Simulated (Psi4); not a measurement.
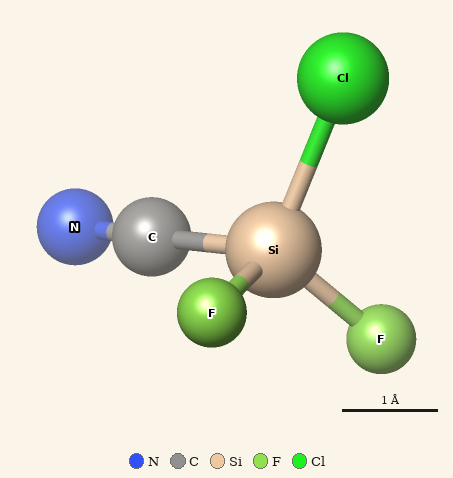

The input geometry (ball-and-stick view, seen at a tilt).

## Single-point calculation of CClF₂NSi

- system: CClF₂NSi, SMILES N#C[Si](F)(F)Cl
- method: HF/6-311+G**, RHF (Psi4 1.11)

The geometry comes from this level: PBE0-D4/def2-TZVP.

The program's output:
```
Psi4 1.11 release

   => Loading Basis Set <=

    Name: 6-311+G**
    Role: ORBITAL
    Keyword: BASIS

         ---------------------------------------------------------
                                   SCF
                              RHF Reference
                        1 Threads,   1525 MiB Core
         ---------------------------------------------------------

  ==> Geometry <==

    Molecular point group: c1
    Full point group: C1

    Geometry (in Angstrom), charge = 0, multiplicity = 1:

       Center              X                  Y                   Z               Mass
    ------------   -----------------  -----------------  -----------------  -----------------
         N            2.220341114848    -1.380763807680     1.072165668021    14.003074004430
         C            1.325041114848    -0.897863807680     0.534765668021    12.000000000000
         SI          -0.099458885152    -0.111863807680    -0.295534331979    27.976926534650
         F           -1.192958885152    -1.208863807680    -0.532934331979    18.998403162730
         F            0.382541114848     0.430636192320    -1.684234331979    18.998403162730
         CL          -0.823958885152     1.373336192320     0.828165668021    34.968852682000

  Running in c1 symmetry.

  Rotational constants: A =      0.09481  B =      0.06313  C =      0.05244 [cm^-1]
  Rotational constants: A =   2842.36767  B =   1892.49651  C =   1572.24087 [MHz]
  Nuclear repulsion =  351.977762816507550

  Charge       = 0
  Multiplicity = 1
  Electrons    = 62
  Nalpha       = 31
  Nbeta        = 31

  ==> Algorithm <==

  SCF Algorithm Type is DF.
  DIIS enabled.
  MOM disabled.
  Fractional occupation disabled.
  Guess Type is SAD.
  Energy threshold   = 1.00e-06
  Density threshold  = 1.00e-06
  Integral threshold = 1.00e-12

  ==> Primary Basis <==

  Basis Set: 6-311+G**
    Blend: 6-311+G**
    Number of shells: 68
    Number of basis functions: 148
    Number of Cartesian functions: 154
    Spherical Harmonics?: true
    Max angular momentum: 2

   => Loading Basis Set <=

    Name: (6-311+G** AUX)
    Role: JKFIT
    Keyword: DF_BASIS_SCF

  ==> Integral Setup <==

  DFHelper Memory: AOs need 0.115 GiB; user supplied 1.118 GiB.
  SCF_SUBTYPE=INCORE selected. In-core MEM_DF algorithm will be used.
  Using in-core AOs.

  ==> MemDFJK: Density-Fitted J/K Matrices <==

    J tasked:                   Yes
    K tasked:                   Yes
    wK tasked:                   No
    Memory [MiB]:              1144
    Algorithm:                 Core
    Schwarz Cutoff:           1E-12
    Mask sparsity (%):       7.5420
    Fitting Condition:        1E-10

   => Auxiliary Basis Set <=

  Basis Set: (6-311+G** AUX)
    Blend: HEAVY-AUG-CC-PVTZ-JKFIT
    Number of shells: 204
    Number of basis functions: 708
    Number of Cartesian functions: 884
    Spherical Harmonics?: true
    Max angular momentum: 4

  Minimum eigenvalue in the overlap matrix is 4.8502423406E-04.
  Reciprocal condition number of the overlap matrix is 6.0188603538E-05.
    Using symmetric orthogonalization.

  ==> Pre-Iterations <==

  SCF Guess: Superposition of Atomic Densities via on-the-fly atomic UHF (no occupation information).

   -------------------------
    Irrep   Nso     Nmo
   -------------------------
     A        148     148
   -------------------------
    Total     148     148
   -------------------------

  ==> Iterations <==

                           Total Energy        Delta E     RMS |[F,P]|

   @DF-RHF iter SAD: -1038.71607015681343   -1.03872e+03   0.00000e+00
   @DF-RHF iter   1: -1039.79113002630856   -1.07506e+00   3.68743e-03 ADIIS/DIIS
   @DF-RHF iter   2: -1039.84687462974080   -5.57446e-02   2.71967e-03 ADIIS/DIIS
   @DF-RHF iter   3: -1039.90171156212341   -5.48369e-02   3.75592e-04 SOSCF, nmicro=5
   @DF-RHF iter   4: -1039.90352292875264   -1.81137e-03   6.42216e-06 SOSCF, nmicro=5
   @DF-RHF iter   5: -1039.90352322887748   -3.00125e-07   3.77989e-07 SOSCF, nmicro=conv
  Energy and wave function converged.

  ==> Post-Iterations <==

    Orbital Energies [Eh]
    ---------------------

    Doubly Occupied:

       1A   -104.887040     2A    -68.965138     3A    -26.353703
       4A    -26.353661     5A    -15.630733     6A    -11.296089
       7A    -10.615116     8A     -8.083246     9A     -8.080545
      10A     -8.080527    11A     -6.300409    12A     -4.410008
      13A     -4.409333    14A     -4.408254    15A     -1.672347
      16A     -1.652158    17A     -1.265473    18A     -1.165612
      19A     -0.874011    20A     -0.787517    21A     -0.778299
      22A     -0.750682    23A     -0.719415    24A     -0.710616
      25A     -0.701430    26A     -0.623118    27A     -0.590008
      28A     -0.538899    29A     -0.531766    30A     -0.517611
      31A     -0.510259

    Virtual:

      32A      0.046976    33A      0.064299    34A      0.068117
      35A      0.073519    36A      0.091087    37A      0.097246
      38A      0.111073    39A      0.125459    40A      0.132086
      41A      0.137842    42A      0.139075    43A      0.168773
      44A      0.176813    45A      0.191408    46A      0.208864
      47A      0.237466    48A      0.248317    49A      0.266920
      50A      0.284866    51A      0.294526    52A      0.315584
      53A      0.342422    54A      0.349733    55A      0.367798
      56A      0.398201    57A      0.399589    58A      0.402330
      59A      0.409639    60A      0.448914    61A      0.455051
      62A      0.465367    63A      0.506315    64A      0.508635
      65A      0.535197    66A      0.595168    67A      0.608830
      68A      0.651163    69A      0.717316    70A      0.744635
      71A      0.788677    72A      0.813248    73A      0.816321
      74A      0.842071    75A      0.929695    76A      1.000219
      77A      1.081667    78A      1.088983    79A      1.098734
      80A      1.105961    81A      1.124551    82A      1.142363
      83A      1.190354    84A      1.218832    85A      1.223903
      86A      1.384197    87A      1.430447    88A      1.436206
      89A      1.484995    90A      1.495594    91A      1.506228
      92A      1.558482    93A      1.599336    94A      1.604428
      95A      1.637690    96A      1.657557    97A      1.668822
      98A      1.677489    99A      1.703409   100A      1.774525
     101A      1.795353   102A      2.243949   103A      2.292002
     104A      2.365439   105A      2.371206   106A      2.600699
     107A      2.616524   108A      2.712436   109A      2.770655
     110A      2.902650   111A      2.908087   112A      3.235618
     113A      3.240880   114A      3.369257   115A      3.546728
     116A      4.148965   117A      4.153991   118A      4.156707
     119A      4.165500   120A      4.179580   121A      4.234020
     122A      4.235153   123A      4.317075   124A      4.390340
     125A      4.400131   126A      4.518379   127A      4.690711
     128A      5.000655   129A      6.178762   130A      6.888613
     131A      6.912632   132A      6.914075   133A      6.965831
     134A      6.984463   135A      6.992171   136A     10.397093
     137A     12.176597   138A     12.251055   139A     12.272522
     140A     25.128782   141A     26.700368   142A     26.750571
     143A     27.113443   144A     37.181157   145A     68.719485
     146A     68.733989   147A    143.924404   148A    219.266575

    Final Occupation by Irrep:
              A
    DOCC [    31 ]
    NA   [    31 ]
    NB   [    31 ]

  @DF-RHF Final Energy: -1039.90352322887748

   => Energetics <=

    Nuclear Repulsion Energy =            351.9777628165075498
    One-Electron Energy =               -2139.2365234985491043
    Two-Electron Energy =                 747.3552374531641362
    Total Energy =                      -1039.9035232288774750

Computation Completed

Properties will be evaluated at   0.000000,   0.000000,   0.000000 [a0]

Properties computed using the SCF density matrix

 Multipole Moments:

 ------------------------------------------------------------------------------------
     Multipole            Electronic (a.u.)      Nuclear  (a.u.)        Total (a.u.)
 ------------------------------------------------------------------------------------

 L = 1.  Multiply by 2.5417464519 to convert [e a0] to [Debye]
 Dipole X            :         -2.0741987            1.5101730           -0.5640257
 Dipole Y            :          0.9998739           -0.5214814            0.4783925
 Dipole Z            :         -1.4151962            1.3238881           -0.0913081
 Magnitude           :                                                    0.7451990

 ------------------------------------------------------------------------------------

	total time  =          3 seconds =       0.05 minutes

    Psi4 run time: 0:00:03.34
```

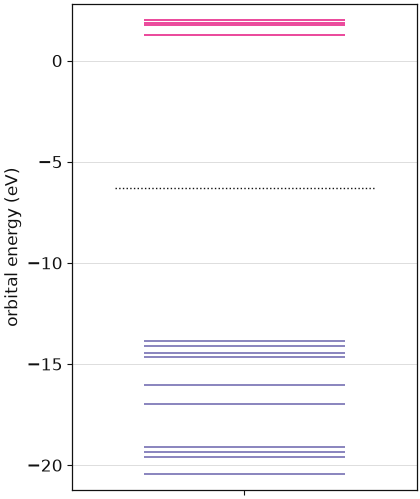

Orbital energies near the frontier; the dotted line parts filled from empty levels, and levels within 0.02 eV of each other stand side by side. Highest filled −13.88 eV, lowest empty 1.28 eV, 15.16 eV apart.

This output came from the following input.

Input (job.in):
```
memory 1.6 GB

molecule geom {
  N      1.925400    -1.092200     1.077400
  C      1.030100    -0.609300     0.540000
  Si    -0.394400     0.176700    -0.290300
  F     -1.487900    -0.920300    -0.527700
  F      0.087600     0.719200    -1.679000
  Cl    -1.118900     1.661900     0.833400
  units angstrom
  symmetry c1
}

set {
  basis    6-311+G**
  scf_type df
  soscf    true
}

result = energy("hf")
```

Launch command:
```bash
psi4 -n 1 job.in job.out
```

Summary:

- outcome: converged
- total energy: −1039.903523 hartree
- basis functions: 148
- HOMO: −13.88 eV
- LUMO: 1.28 eV
- dipole moment: 1.89 D
- hardware: 1 thread of Intel Xeon @ 3.00GHz (Skylake/Cascade Lake), 64 GiB of memory available, shared host
- wall time: 4.5 s
- peak memory: 0.34 GiB
